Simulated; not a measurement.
# States layer by layer in B/Rh(100)

The density of states of B/Rh(100), projected onto the atoms of each layer (RPBE, 6 × 6 k-points in the plane). Symbols along the top name the layers, the dashed line is the Fermi level. The brightest or darkest 1 % of values share one colour.

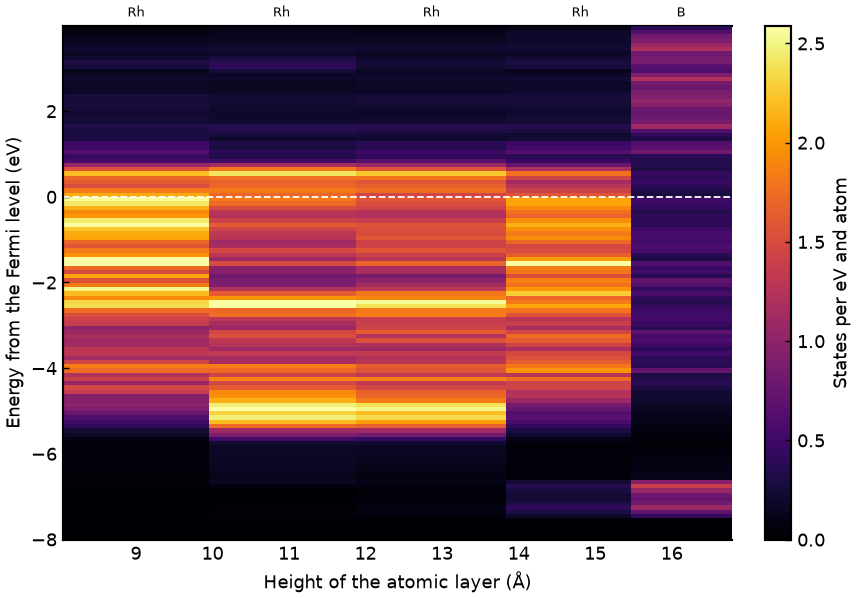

Within 1 eV of the Fermi level the Rh layer at 9.0 Å has the most states, 1.85 per eV and atom, and the B layer at 16.1 Å (one atom a cell, where full layers have four) the fewest, 0.41. There is one B atom to 28.9 Å² of surface. B sits on the upper face alone, at bridge sites; whether it would rather sit elsewhere isn't told here. The lower face is bare.

Values given without a source come from calculations.

Cost of the run (relaxation of atoms and DOS, RPBE, BRh16, 17 atoms, k-mesh 6×6×1, cutoff 420 eV): 7.4 min of wall time on 4 threads of Arm Neoverse V1, shared host.
